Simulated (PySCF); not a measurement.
# C₂H₃NSi: a changed input and its effect

System: C₂H₃NSi.
Method of run 1: RKS PBE-D4/def2-TZVPP, density fitting (PySCF 2.14.0).

The geometry comes from this level: PBE0-D4/def2-TZVP. Text and figures count atoms from 1; the logs count them from 0 in places.

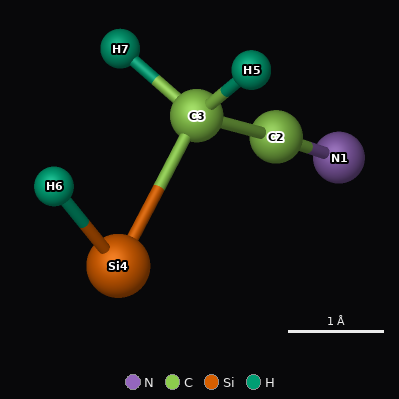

**Figure 1.** The structure as given in the input (ball-and-stick view, seen at a tilt; atoms are numbered from 1 in the order of the input).

### The input, run 1
```python
import json, numpy as np
from pyscf import gto, scf, dft, mp, cc
EV, BOHR = 27.211386245988, 0.529177210903
mol = gto.M(atom="""
N 0.838684 -2.236594 1.430657
C 0.723861 -1.222295 0.898804
C 0.531053 0.036592 0.223813
Si -1.243448 0.333530 -0.477250
H 0.764928 0.870439 0.898009
H -0.826097 1.704255 -1.008949
H 1.234335 0.131464 -0.613678
""", basis="def2-tzvpp", charge=0, spin=0, max_memory=4335, verbose=0)
def mean_field(mol, dm=None):
    mf = dft.RKS(mol, xc="pbe").density_fit()
    mf.conv_tol = 1e-9; mf.grids.level = 4
    mf.kernel(dm0=dm)
    if not mf.converged: mf = mf.newton().run(mf.mo_coeff, mf.mo_occ)
    assert mf.converged
    return mf
def d4(mol):
    from pyscf.dispersion.dftd4 import DFTD4Dispersion
    real = gto.M(atom=[(mol.atom_pure_symbol(i), mol.atom_coord(i)) for i in range(7)], unit='B', charge=mol.charge, spin=None, basis='def2-svp', verbose=0)
    r = DFTD4Dispersion(real, xc="pbe", atm=True).get_dispersion(grad=True); return r["energy"], r["gradient"]
def energy_and_gradient(mol, dm=None):
    mf = mean_field(mol, dm); e, g = d4(mol)
    return mf, (mf.e_tot + e) * EV, (mf.nuc_grad_method().kernel()[:7] + g) * EV / BOHR
out = {}
mf = mean_field(mol); e = d4(mol)[0]
out.update(energy=(mf.e_tot + e) * EV, converged=True, dispersion=e * EV)
out['s2'] = mf.spin_square()[0]; out['nelec'] = mol.nelec
print(f"Total energy {out['energy']:.6f} eV, <S^2> {out['s2']:.4f}")
json.dump(out, open("out.json", "w"), default=float)
```

Command:
```bash
OMP_NUM_THREADS=2 python run.py
```

Hardware: 2 threads of Oxide Virtual Turin-like, 27 GiB of memory available, shared host.

### Output (run 1)
```
Total energy -11481.199788 eV, <S^2> 0.0000
```

The input of run 2 differs as follows (lines with − go, lines with + come):
```diff
-    mf = dft.RKS(mol, xc="pbe").density_fit()
+    mf = dft.RKS(mol, xc="b3lypg").density_fit()
-    r = DFTD4Dispersion(real, xc="pbe", atm=True).get_dispersion(grad=True); return r["energy"], r["gradient"]
+    r = DFTD4Dispersion(real, xc="b3lyp", atm=True).get_dispersion(grad=True); return r["energy"], r["gradient"]
```

Predict how the results change.

The total energies belong to different models, so their difference says nothing on which is more stable or more accurate. The functional changes from PBE to b3lypg.

### Output (run 2)
```
Total energy -11490.562442 eV, <S^2> 0.0000
```

### The two runs side by side

| quantity | run 1 | run 2 |
| --- | --- | --- |
| outcome | converged | converged |
| total energy (hartree) | −421.926310 | −422.270381 |
| basis functions | 177 | 177 |
| wall time (shared host) | 15 s | 13 s |
